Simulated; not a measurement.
## Cu30LiO16: geometry relaxation (part 1 of 2)

- system: Cu30LiO16 (defect cell, 47 atoms in the cell)
- method: DFT, PBEsol, PAW, plane waves

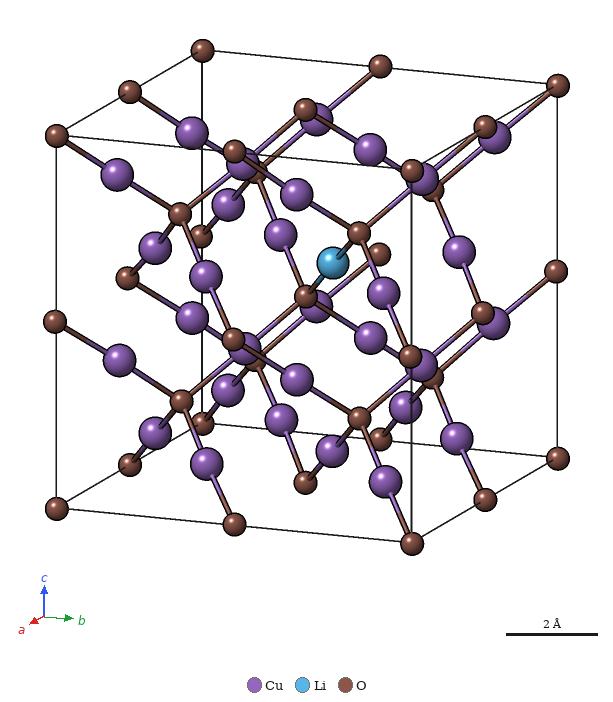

**Figure 1.** The structure as given in the input (ball-and-stick view of the cell of the calculation, seen slightly off an axis). An atom can appear more than once, as a periodic image. Near neighbours in the periodic cell (some may lie outside the picture): Cu has 2 O at 1.77 to 1.90 Å; Li has 2 O at 1.81 to 1.84 Å; O has 4 Cu at 1.77 to 1.90 Å; O has 3 Cu at 1.80 to 1.88 Å; O has 3 Cu at 1.79 to 1.88 Å and 1 Li at 1.81 to 1.84 Å.

### Input
```yaml
crystal:
  lattice:
    - [8.444739, 0.000000, 0.000000]
    - [0.000000, 8.444739, 0.000000]
    - [0.000000, 0.000000, 8.444739]
  atoms:
    - { symbol: Cu, position: [0.124409, 0.124209, 0.126303] }
    - { symbol: Cu, position: [0.129201, 0.127086, 0.625177] }
    - { symbol: Cu, position: [0.125786, 0.624742, 0.127900] }
    - { symbol: Cu, position: [0.623754, 0.124579, 0.125487] }
    - { symbol: Cu, position: [0.620434, 0.123139, 0.620898] }
    - { symbol: Cu, position: [0.622565, 0.622239, 0.123526] }
    - { symbol: Cu, position: [0.373846, 0.377065, 0.127437] }
    - { symbol: Cu, position: [0.376258, 0.375869, 0.624208] }
    - { symbol: Cu, position: [0.372371, 0.869917, 0.123549] }
    - { symbol: Cu, position: [0.379712, 0.879672, 0.626341] }
    - { symbol: Cu, position: [0.875145, 0.372684, 0.123731] }
    - { symbol: Cu, position: [0.876710, 0.371080, 0.626535] }
    - { symbol: Cu, position: [0.876487, 0.876192, 0.123422] }
    - { symbol: Cu, position: [0.879193, 0.872042, 0.629242] }
    - { symbol: Cu, position: [0.372132, 0.125532, 0.377140] }
    - { symbol: Cu, position: [0.376736, 0.126441, 0.874039] }
    - { symbol: Cu, position: [0.374637, 0.628420, 0.371343] }
    - { symbol: Cu, position: [0.370396, 0.625736, 0.874759] }
    - { symbol: Cu, position: [0.873415, 0.126547, 0.377936] }
    - { symbol: Cu, position: [0.875862, 0.120892, 0.875601] }
    - { symbol: Cu, position: [0.873721, 0.626019, 0.373133] }
    - { symbol: Cu, position: [0.873393, 0.625027, 0.869260] }
    - { symbol: Cu, position: [0.126469, 0.373901, 0.375432] }
    - { symbol: Cu, position: [0.121141, 0.372219, 0.875199] }
    - { symbol: Cu, position: [0.125512, 0.871972, 0.376472] }
    - { symbol: Cu, position: [0.125047, 0.875299, 0.875261] }
    - { symbol: Cu, position: [0.623685, 0.376553, 0.375976] }
    - { symbol: Cu, position: [0.630010, 0.373835, 0.872481] }
    - { symbol: Cu, position: [0.624471, 0.873575, 0.377524] }
    - { symbol: Cu, position: [0.626505, 0.877244, 0.877973] }
    - { symbol: Li, position: [0.621454, 0.623876, 0.628156], spin: 0.2 }
    - { symbol: O, position: [0.001286, 0.002486, 0.997478] }
    - { symbol: O, position: [0.001388, 0.997307, 0.498863] }
    - { symbol: O, position: [0.998940, 0.501688, 0.001818] }
    - { symbol: O, position: [0.004706, 0.500750, 0.498956], spin: 0.2 }
    - { symbol: O, position: [0.497820, 0.001774, 0.000144] }
    - { symbol: O, position: [0.501203, 0.996252, 0.501076] }
    - { symbol: O, position: [0.498130, 0.495917, 0.998847] }
    - { symbol: O, position: [0.503881, 0.499536, 0.499687], spin: 0.2 }
    - { symbol: O, position: [0.246720, 0.250466, 0.247647] }
    - { symbol: O, position: [0.251922, 0.254969, 0.753214] }
    - { symbol: O, position: [0.251246, 0.750945, 0.248583] }
    - { symbol: O, position: [0.250271, 0.751156, 0.751036], spin: 0.2 }
    - { symbol: O, position: [0.750918, 0.251037, 0.252010] }
    - { symbol: O, position: [0.749028, 0.245808, 0.752985] }
    - { symbol: O, position: [0.752225, 0.751974, 0.253072] }
    - { symbol: O, position: [0.750309, 0.750175, 0.749363], spin: 0.2 }
  symmetry: { detect: false }
kpoints:
  mp_grid: { grid: [1, 1, 1], shift: [0.25, 0.25, 0.25] }
hamiltonian:
  xc: pbesol
magnetization:
  spin_polarized: true
scf:
  occupations: { method: fermi_dirac, width: 0.01 }
relax:
  f_tol: 0.03
  max_steps: 80
  escape_saddle: false
  adjacent_minimum: "off"
output:
  forces: true
  eigenvalues: true
  populations: true
  write_density: true
  write_potential: true
  elf: true
  volumetric_format: npy
```

Hardware: 1 × NVIDIA H100 80GB HBM3, 4 threads of AMD EPYC, 45 GiB of memory available, shared host.

Launched with:
```bash
dft run in.yaml --threads 4 --pin off --max-ram 42750MiB --runs-dir r --events-out ev --progress --plain --backend cuda --devices 0, --max-vram 37GiB
```

### Output
```
Pseudopotentials: kind: paw
Functional definition: PBEsol
  exchange = pbesol_x
  correlation = pbesol_c
Crystal: 47 atoms, lattice volume = 602.225 Å³
Basis set: ecut = 420 eV, 11753 PW (Γ), exchange–correlation on 120×120×120 points (8 copies of the dense FFT grid, shifted against one another)
Bands: 402, of which v1, the nominal top of the filled ones, is band 335 counted from 1 (334 counted from 0)
Symmetry: 1 space group operations
k-points: 1
Non-local potential: Cu, projectors of the file, l = 0: 3, l = 1: 2, l = 2: 3, l = 3: 1
Non-local potential: Li, projectors of the file, l = 0: 3, l = 1: 2, l = 2: 1
Non-local potential: O, projectors of the file, l = 0: 2, l = 1: 2, l = 2: 1
PAW form: soft (Blöchl's): semilocal exchange-correlation on the pseudo side does not see the compensation charge
PAW frozen core: Cu, regenerated for the run's functional, and the local potential with it (the file was generated under x = pbe(κ = 0.804, μ = 0.2195149727645171), c = pbe(β = 0.06672455060314922))
PAW frozen core: O, regenerated for the run's functional, and the local potential with it (the file was generated under x = pbe(κ = 0.804, μ = 0.2195149727645171), c = pbe(β = 0.06672455060314922))
PAW one-centre angular grid: Cu, 590 points (default); XC on 64 Gauss nodes
PAW one-centre angular grid: Li, 110 points (default); XC on 64 Gauss nodes
PAW one-centre angular grid: O, 110 points (default); XC on 64 Gauss nodes
Initial density: superposition of atomic densities (chi_scale 0.1, normalization cell, long waves kept (reshape's long-wave potential 0.24 eV rms))
Starting moments: Σ|m| = 1 μB on 5 of 47 sites
Initial wavefunctions: pseudopotential atomic-orbital guess
Functional: x = pbesol(κ = 0.804, μ = 0.12345679012345678), c = pbesol(β = 0.046)
SCF iter   1: F=—  HF=-206820.565435 eV  |F-HF|=—  |Δ(HF+E_count)|=         —  Δρ=4.23e-2 (↑4.21e-2 ↓4.23e-2)  dr2=2.51e1  dr2_m=1.67e-1  M=0.497 μB ∫|m|=0.603 μB  β_m=0.30  ethr=3.10e-3  ⟨swp⟩=4.0  Hψ=2386  notcnv=0  defer=64
preconditioner: auto → Kerker (q_TF=auto, 2.777 Å⁻¹)  [metal: Δε(μ)=0.022 eV  Ē_g=9.726 eV  σ=0.010 eV  W_gap=0.50  n_scr=202 (ndim 8)  ℏωp=31.3 eV  f_vac=0.029  D(μ)=37.66/eV (n_scr^D=388)]
spin=Collinear: Kerker preconditioning applied to the charge; magnetization (m = ρ↑ − ρ↓) channel mixes plain (no charge-response kernel on spin).
SCF iter   2: F=—  HF=-206818.493378 eV  |F-HF|=—  |Δ(HF+E_count)|=    2.07e0  Δρ=2.25e-2 (↑2.22e-2 ↓2.25e-2)  dr2=6.91e0  dr2_m=9.42e-2  M=0.501 μB ∫|m|=0.596 μB  β_m=0.30  ethr=3.10e-3  ⟨swp⟩=2.0  Hψ=938  notcnv=0  defer=122
preconditioner: auto → Resta (q_TF=auto, 2.777 Å⁻¹)  ε∞=11.1  [insulator: Δε(μ)=0.022 eV  Ē_g=9.857 eV  σ=0.010 eV  W_gap=0.50  n_scr=202 (ndim 8)  ℏωp=31.3 eV  f_vac=0.032  D(μ)=37.45/eV (n_scr^D=388)  ε∞_Penn≈11.1]
spin=Collinear: Resta preconditioning applied to the charge; magnetization (m = ρ↑ − ρ↓) channel mixes plain (no charge-response kernel on spin).
SCF iter   3: F=—  HF=-206818.530736 eV  |F-HF|=—  |Δ(HF+E_count)|=   3.74e-2  Δρ=1.33e-2 (↑1.10e-2 ↓1.33e-2)  dr2=2.36e0  dr2_m=6.10e-2  M=0.632 μB ∫|m|=0.709 μB  β_m=0.30  ethr=1.03e-3  ⟨swp⟩=3.0  Hψ=1328  notcnv=0  defer=122
SCF iter   4: F=—  HF=-206818.471280 eV  |F-HF|=—  |Δ(HF+E_count)|=   5.95e-2  Δρ=8.50e-3 (↑6.63e-3 ↓8.50e-3)  dr2=1.02e0  dr2_m=3.67e-2  M=0.703 μB ∫|m|=0.772 μB  β_m=0.30  ethr=3.53e-4  ⟨swp⟩=2.0  Hψ=938  notcnv=0  defer=122
SCF iter   5: F=—  HF=-206818.157303 eV  |F-HF|=—  |Δ(HF+E_count)|=   3.14e-1  Δρ=4.90e-3 (↑4.90e-3 ↓4.55e-3)  dr2=2.92e-1  dr2_m=2.63e-2  M=0.811 μB ∫|m|=0.872 μB  β_m=0.30  ethr=1.52e-4  ⟨swp⟩=2.0  Hψ=1110  notcnv=0  defer=122
SCF iter   6: F=—  HF=-206818.175359 eV  |F-HF|=—  |Δ(HF+E_count)|=   1.81e-2  Δρ=3.13e-3 (↑3.13e-3 ↓2.23e-3)  dr2=6.50e-2  dr2_m=1.61e-2  M=0.844 μB ∫|m|=0.907 μB  β_m=0.30  ethr=4.37e-5  ⟨swp⟩=3.0  Hψ=1298  notcnv=0  defer=122
SCF iter   7: F=—  HF=-206818.226497 eV  |F-HF|=—  |Δ(HF+E_count)|=   5.11e-2  Δρ=2.75e-3 (↑2.75e-3 ↓1.83e-3)  dr2=5.07e-2  dr2_m=1.11e-2  M=0.886 μB ∫|m|=0.949 μB  β_m=0.30  ethr=9.71e-6  ⟨swp⟩=3.0  Hψ=1016  notcnv=0  defer=122
Mixer restart at iter 7: flushing history
spin-set hold released at iteration 7 (site moments contracting): the magnetisation degrees of freedom join the quasi-Newton model from the next iteration; the mixer history was flushed
SCF iter   8: F=—  HF=-206818.229553 eV  |F-HF|=—  |Δ(HF+E_count)|=   3.06e-3  Δρ=2.04e-3 (↑2.04e-3 ↓1.26e-3)  dr2=2.78e-2  dr2_m=7.25e-3  M=0.912 μB ∫|m|=0.978 μB  β_m=0.57  ethr=7.58e-6  ⟨swp⟩=2.0  Hψ=957  notcnv=0  defer=122
SCF iter   9: F=—  HF=-206818.248210 eV  |F-HF|=—  |Δ(HF+E_count)|=   1.87e-2  Δρ=1.92e-3 (↑1.71e-3 ↓1.92e-3)  dr2=5.16e-2  dr2_m=3.33e-3  M=0.948 μB ∫|m|=1.021 μB  β_m=0.63  ethr=4.15e-6  ⟨swp⟩=2.5  Hψ=1349  notcnv=0  defer=122
SCF iter  10: F=—  HF=-206818.250390 eV  |F-HF|=—  |Δ(HF+E_count)|=   2.18e-3  Δρ=1.01e-3 (↑6.65e-4 ↓1.01e-3)  dr2=1.37e-2  dr2_m=3.37e-4  M=0.973 μB ∫|m|=1.061 μB  β_m=0.52  ethr=4.15e-6  ⟨swp⟩=3.0  Hψ=1364  notcnv=0  defer=122
SCF iter  11: F=—  HF=-206818.236295 eV  |F-HF|=—  |Δ(HF+E_count)|=   1.41e-2  Δρ=3.92e-4 (↑3.41e-4 ↓3.92e-4)  dr2=2.90e-3  dr2_m=5.09e-5  M=0.973 μB ∫|m|=1.063 μB  β_m=0.59  ethr=2.04e-6  ⟨swp⟩=2.0  Hψ=1325  notcnv=0  defer=122
SCF iter  12: F=—  HF=-206818.236816 eV  |F-HF|=—  |Δ(HF+E_count)|=   5.22e-4  Δρ=3.34e-4 (↑2.60e-4 ↓3.34e-4)  dr2=1.74e-3  dr2_m=2.95e-5  M=0.973 μB ∫|m|=1.064 μB  β_m=0.62  ethr=4.33e-7  ⟨swp⟩=2.0  Hψ=1349  notcnv=0  defer=122
SCF iter  13: F=—  HF=-206818.236791 eV  |F-HF|=—  |Δ(HF+E_count)|=   2.48e-5  Δρ=1.94e-4 (↑1.94e-4 ↓1.93e-4)  dr2=8.72e-4  dr2_m=2.42e-5  M=0.973 μB ∫|m|=1.065 μB  β_m=0.60  ethr=2.60e-7  ⟨swp⟩=2.0  Hψ=1354  notcnv=0  defer=122
SCF iter  14: F=—  HF=-206818.236771 eV  |F-HF|=—  |Δ(HF+E_count)|=   2.07e-5  Δρ=1.88e-4 (↑1.81e-4 ↓1.88e-4)  dr2=6.25e-4  dr2_m=3.23e-6  M=0.974 μB ∫|m|=1.068 μB  β_m=0.47  ethr=1.30e-7  ⟨swp⟩=2.0  Hψ=1095  notcnv=0  defer=122
SCF iter  15: F=—  HF=-206818.236696 eV  |F-HF|=—  |Δ(HF+E_count)|=   7.50e-5  Δρ=4.17e-5 (↑3.80e-5 ↓4.17e-5)  dr2=4.68e-5  dr2_m=1.78e-6  M=0.975 μB ∫|m|=1.070 μB  β_m=0.47  ethr=9.35e-8  ⟨swp⟩=2.0  Hψ=1171  notcnv=0  defer=122
SCF iter  16: F=—  HF=-206818.236707 eV  |F-HF|=—  |Δ(HF+E_count)|=   1.16e-5  Δρ=3.96e-5 (↑2.77e-5 ↓3.96e-5)  dr2=2.69e-5  dr2_m=1.86e-6  M=0.975 μB ∫|m|=1.071 μB  β_m=0.59  ethr=3.36e-9  ⟨swp⟩=16.0  Hψ=9416  notcnv=0
SCF iter  17: F=—  HF=-206818.236717 eV  |F-HF|=—  |Δ(HF+E_count)|=   9.59e-6  Δρ=5.53e-5 (↑3.53e-5 ↓5.53e-5)  dr2=3.88e-5  dr2_m=1.51e-6  M=0.975 μB ∫|m|=1.070 μB  β_m=0.53  ethr=3.36e-9  ⟨swp⟩=10.0  Hψ=6697  notcnv=0
SCF iter  18: F=—  HF=-206818.236716 eV  |F-HF|=—  |Δ(HF+E_count)|=   1.06e-6  Δρ=2.09e-5 (↑1.79e-5 ↓2.09e-5)  dr2=6.82e-6  dr2_m=5.12e-7  M=0.975 μB ∫|m|=1.070 μB  β_m=0.52  ethr=3.36e-9  ⟨swp⟩=7.0  Hψ=5838  notcnv=0
SCF iter  19: F=-206818.236710 eV  HF=-206818.236717 eV  |F-HF|=7.03e-6  |Δ(HF+E_count)|=   1.38e-6  Δρ=2.11e-5 (↑1.89e-5 ↓2.11e-5)  dr2=6.67e-6  dr2_m=7.43e-8  M=0.975 μB ∫|m|=1.070 μB  ethr=1.02e-9  ⟨swp⟩=11.0  Hψ=8557  notcnv=0
SCF 1 converged in 19 iterations: F = -206818.236710 eV  dr2 = 6.67e-6
relax step   1: F+E_penalty+E_count = -206818.23671007 eV  Δ(F+E_penalty+E_count) = +0.000e0 eV  max|allowed force component| = 1.252e0 eV/Å  Δτ_max = 0.0000 Å  (19 SCF iters, dr2 threshold 2.25e-5 eV, accepted)
Initial density: handed on by an earlier stage of this run
Starting moments: Σ|m| = 1 μB on 5 of 47 sites; this step starts from the density that it was given
Initial wavefunctions: those handed on with the density
preconditioner: auto → Resta (q_TF=auto, 2.777 Å⁻¹)  ε∞=10.9  [insulator: Δε(μ)=0.087 eV  Ē_g=9.948 eV  σ=0.010 eV  W_gap=0.97  n_scr=202 (ndim 8)  ℏωp=31.3 eV  f_vac=0.045  D(μ)=2.54/eV (n_scr^D=6)  ε∞_Penn≈10.9]
spin=Collinear: Resta preconditioning applied to the charge; magnetization (m = ρ↑ − ρ↓) channel mixes plain (no charge-response kernel on spin).
relax step   2: F+E_penalty+E_count = -206818.50707906 eV  Δ(F+E_penalty+E_count) = -2.704e-1 eV  max|allowed force component| = 8.337e-1 eV/Å  Δτ_max = 0.0334 Å  (8 SCF iters, dr2 threshold 9.79e-5 eV, accepted)
preconditioner: auto → Resta (q_TF=auto, 2.777 Å⁻¹)  ε∞=10.9  [insulator: Δε(μ)=0.085 eV  Ē_g=9.934 eV  σ=0.010 eV  W_gap=0.97  n_scr=202 (ndim 8)  ℏωp=31.3 eV  f_vac=0.047  D(μ)=2.96/eV (n_scr^D=6)  ε∞_Penn≈10.9]
spin=Collinear: Resta preconditioning applied to the charge; magnetization (m = ρ↑ − ρ↓) channel mixes plain (no charge-response kernel on spin).
relax step   3: F+E_penalty+E_count = -206818.75694371 eV  Δ(F+E_penalty+E_count) = -2.499e-1 eV  max|allowed force component| = 3.473e-2 eV/Å  Δτ_max = 0.0966 Å  (12 SCF iters, dr2 threshold 4.34e-5 eV, accepted)
preconditioner: auto → Resta (q_TF=auto, 2.777 Å⁻¹)  ε∞=10.9  [insulator: Δε(μ)=0.089 eV  Ē_g=9.931 eV  σ=0.010 eV  W_gap=0.98  n_scr=202 (ndim 8)  ℏωp=31.3 eV  f_vac=0.048  D(μ)=2.29/eV (n_scr^D=6)  ε∞_Penn≈10.9]
spin=Collinear: Resta preconditioning applied to the charge; magnetization (m = ρ↑ − ρ↓) channel mixes plain (no charge-response kernel on spin).
SCF iter   8: F=—  HF=-206818.756949 eV  |F-HF|=—  |Δ(HF+E_count)|=   3.03e-9  Δρ=3.53e-6 (↑2.32e-6 ↓3.53e-6)  dr2=2.00e-7  dr2_m=3.33e-9  M=0.977 μB ∫|m|=1.072 μB  β_m=0.53  ethr=1.49e-11  ⟨swp⟩=10.0  Hψ=6518  notcnv=0
iter 9 did not close the SCF: its close was put off for a magnetic moment that had not settled (scf_convergence_deferred on its scf_iter line)
SCF iter   9: F=-206818.756949 eV  HF=-206818.756949 eV  |F-HF|=6.09e-8  |Δ(HF+E_count)|=   7.97e-9  Δρ=2.14e-6 (↑1.28e-6 ↓2.14e-6)  dr2=5.70e-8  dr2_m=1.43e-9  M=0.977 μB ∫|m|=1.072 μB  β_m=0.40  ethr=1.49e-11  ⟨swp⟩=4.5  Hψ=4167  notcnv=0
SCF iter  10: F=-206818.756949 eV  HF=-206818.756949 eV  |F-HF|=4.13e-9  |Δ(HF+E_count)|=   5.36e-9  Δρ=4.78e-7 (↑3.75e-7 ↓4.78e-7)  dr2=5.39e-9  dr2_m=5.58e-11  M=0.977 μB ∫|m|=1.072 μB  ethr=8.52e-12  ⟨swp⟩=4.0  Hψ=4166  notcnv=0
SCF 4 converged in 10 iterations: F = -206818.756949 eV  dr2 = 5.39e-9
  greatest PAW one-centre occupation: 1.000 electrons in one spin orbital (limit 2), on the Cu atom at site 4 (counted from 0), in its partial waves of l = 0
relax step   4: F+E_penalty+E_count = -206818.75694859 eV  Δ(F+E_penalty+E_count) = -4.873e-6 eV  max|allowed force component| = 3.455e-2 eV/Å  Δτ_max = 0.0000 Å  (10 SCF iters, accepted)
SCF iter   1: F=—  HF=-206818.753814 eV  |F-HF|=—  |Δ(HF+E_count)|=         —  Δρ=1.01e-3 (↑9.18e-4 ↓1.01e-3)  dr2=5.99e-3  dr2_m=1.67e-4  M=0.977 μB ∫|m|=1.072 μB  β_m=0.30  ethr=2.24e-5  ⟨swp⟩=3.0  Hψ=1390  notcnv=0  defer=124
preconditioner: auto → Resta (q_TF=auto, 2.777 Å⁻¹)  ε∞=10.9  [insulator: Δε(μ)=0.089 eV  Ē_g=9.933 eV  σ=0.010 eV  W_gap=0.98  n_scr=202 (ndim 8)  ℏωp=31.3 eV  f_vac=0.048  D(μ)=2.30/eV (n_scr^D=6)  ε∞_Penn≈10.9]
spin=Collinear: Resta preconditioning applied to the charge; magnetization (m = ρ↑ − ρ↓) channel mixes plain (no charge-response kernel on spin).
SCF iter   2: F=—  HF=-206818.753214 eV  |F-HF|=—  |Δ(HF+E_count)|=   6.00e-4  Δρ=7.13e-4 (↑6.47e-4 ↓7.13e-4)  dr2=2.69e-3  dr2_m=8.65e-5  M=0.977 μB ∫|m|=1.072 μB  β_m=0.53  ethr=8.95e-7  ⟨swp⟩=1.0  Hψ=926  notcnv=0  defer=124
SCF iter   3: F=—  HF=-206818.759837 eV  |F-HF|=—  |Δ(HF+E_count)|=   6.62e-3  Δρ=5.12e-4 (↑4.33e-4 ↓5.12e-4)  dr2=3.53e-3  dr2_m=2.79e-5  M=0.977 μB ∫|m|=1.072 μB  β_m=0.43  ethr=4.02e-7  ⟨swp⟩=2.0  Hψ=1324  notcnv=0  defer=124
SCF iter   4: F=—  HF=-206818.765822 eV  |F-HF|=—  |Δ(HF+E_count)|=   5.98e-3  Δρ=1.03e-4 (↑7.01e-5 ↓1.03e-4)  dr2=1.56e-4  dr2_m=3.27e-6  M=0.977 μB ∫|m|=1.072 μB  β_m=0.43  ethr=4.02e-7  ⟨swp⟩=2.0  Hψ=1259  notcnv=0  defer=124
SCF iter   5: F=—  HF=-206818.752754 eV  |F-HF|=—  |Δ(HF+E_count)|=   1.31e-2  Δρ=6.68e-5 (↑5.52e-5 ↓6.68e-5)  dr2=8.32e-5  dr2_m=7.56e-7  M=0.977 μB ∫|m|=1.071 μB  β_m=0.44  ethr=2.34e-8  ⟨swp⟩=2.0  Hψ=1345  notcnv=0  defer=124
SCF iter   6: F=—  HF=-206818.758847 eV  |F-HF|=—  |Δ(HF+E_count)|=   6.09e-3  Δρ=3.56e-5 (↑2.72e-5 ↓3.56e-5)  dr2=2.54e-5  dr2_m=4.66e-7  M=0.977 μB ∫|m|=1.071 μB  β_m=0.55  ethr=1.24e-8  ⟨swp⟩=2.0  Hψ=977  notcnv=0  defer=124
SCF iter   7: F=—  HF=-206818.758846 eV  |F-HF|=—  |Δ(HF+E_count)|=   9.79e-7  Δρ=4.36e-5 (↑2.87e-5 ↓4.36e-5)  dr2=2.42e-5  dr2_m=4.81e-7  M=0.977 μB ∫|m|=1.071 μB  β_m=0.41  ethr=3.80e-9  ⟨swp⟩=2.0  Hψ=1337  notcnv=0  defer=124
SCF iter   8: F=—  HF=-206818.758842 eV  |F-HF|=—  |Δ(HF+E_count)|=   3.34e-6  Δρ=8.41e-6 (↑8.41e-6 ↓8.40e-6)  dr2=1.53e-6  dr2_m=1.58e-8  M=0.977 μB ∫|m|=1.071 μB  β_m=0.58  ethr=3.62e-9  ⟨swp⟩=2.0  Hψ=1247  notcnv=0  defer=124
SCF iter   9: F=—  HF=-206818.758843 eV  |F-HF|=—  |Δ(HF+E_count)|=   5.21e-7  Δρ=1.03e-5 (↑8.59e-6 ↓1.03e-5)  dr2=1.45e-6  dr2_m=1.02e-8  M=0.977 μB ∫|m|=1.071 μB  β_m=0.58  ethr=2.29e-10  ⟨swp⟩=2.0  Hψ=1347  notcnv=0  defer=124
SCF iter  10: F=—  HF=-206818.758843 eV  |F-HF|=—  |Δ(HF+E_count)|=   5.93e-8  Δρ=7.65e-6 (↑6.52e-6 ↓7.65e-6)  dr2=8.87e-7  dr2_m=4.18e-9  M=0.977 μB ∫|m|=1.071 μB  β_m=0.49  ethr=2.17e-10  ⟨swp⟩=2.0  Hψ=1348  notcnv=0  defer=124
SCF iter  11: F=—  HF=-206818.758843 eV  |F-HF|=—  |Δ(HF+E_count)|=   6.93e-8  Δρ=2.49e-6 (↑2.35e-6 ↓2.49e-6)  dr2=1.26e-7  dr2_m=2.14e-10  M=0.977 μB ∫|m|=1.071 μB  β_m=0.47  ethr=1.33e-10  ⟨swp⟩=2.0  Hψ=1347  notcnv=0  defer=124
SCF iter  12: F=-206818.758843 eV  HF=-206818.758843 eV  |F-HF|=8.38e-8  |Δ(HF+E_count)|=   4.25e-8  Δρ=2.56e-6 (↑2.12e-6 ↓2.56e-6)  dr2=9.21e-8  dr2_m=5.64e-10  M=0.977 μB ∫|m|=1.071 μB  ethr=1.49e-11  ⟨swp⟩=14.0  Hψ=6669  notcnv=0
SCF 5 converged in 12 iterations: F = -206818.758843 eV  dr2 = 9.21e-8
  greatest PAW one-centre occupation: 1.000 electrons in one spin orbital (limit 2), on the Cu atom at site 5 (counted from 0), in its partial waves of l = 0
relax step   5: F+E_penalty+E_count = -206818.75884276 eV  Δ(F+E_penalty+E_count) = -1.894e-3 eV  max|allowed force component| = 5.972e-3 eV/Å  Δτ_max = 0.0154 Å  (12 SCF iters, accepted)
```

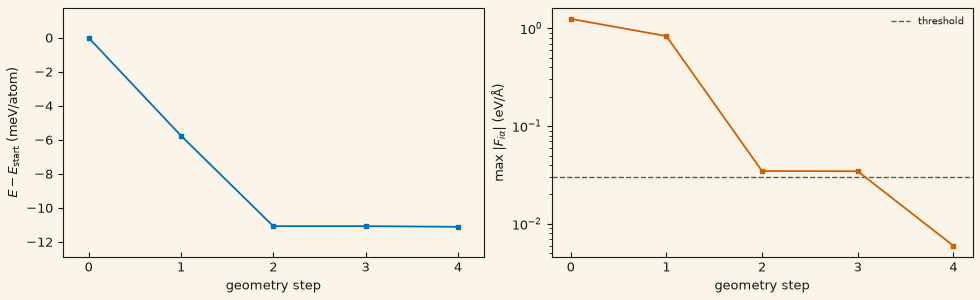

**Figure 2.** Progress of the relaxation, step by step (the first geometry is step 0 here and step 1 in the log).

Time and hardware: the PBEsol relaxation behind this (47 atoms in its input) took 8 s (wall time) on one NVIDIA H100 GPU, with 4 threads of AMD EPYC 7R13. The machine was shared, and the program was a development build.
